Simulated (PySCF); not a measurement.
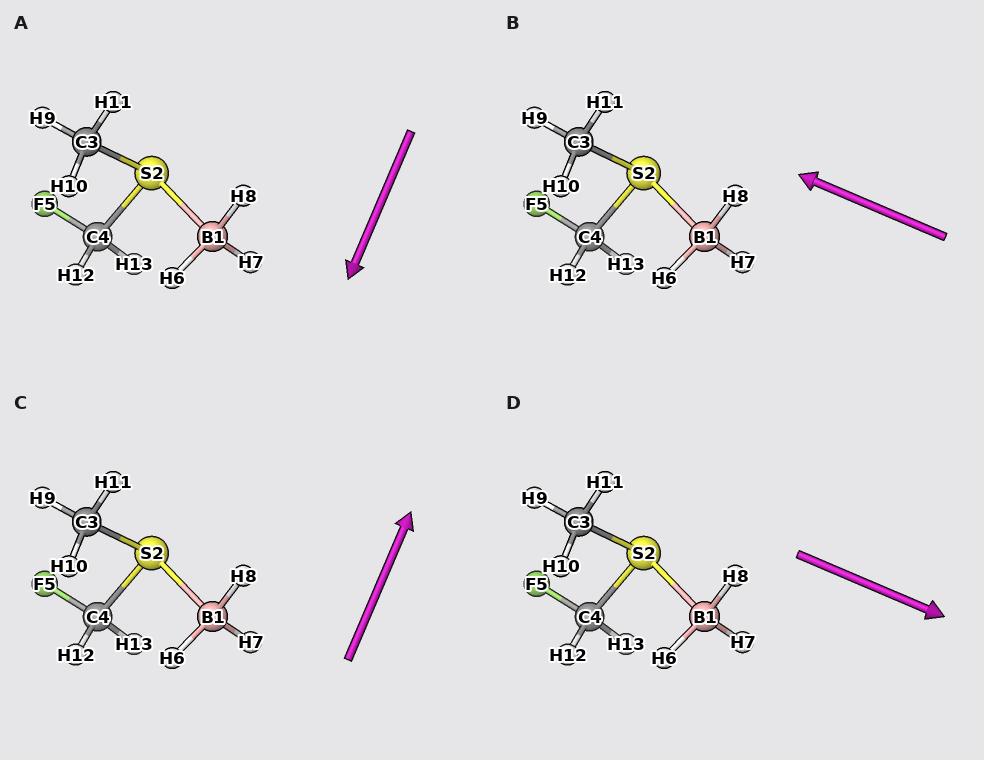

The same molecule four times, each with an arrow. The geometry was computed by an optimisation with PBE0-D3(BJ)/def2-SVP. No frequency run is at hand to confirm it as a minimum. Method: WP04/pcSseg-2, gas phase (PySCF 2.14.0).

Which arrow points along the dipole moment, from the negative to the positive end?

B. The dipole moment is 2.88 D; it points from the side of H7 to the side of H9 (the outermost atoms at the two ends).

Cost: the WP04/pcSseg-2 NMR shielding run behind this (13 atoms in its input) took 45 s of wall time on one thread of Arm Neoverse V2, with a peak memory of 1.2 GiB. The host was shared, so the time is rough.
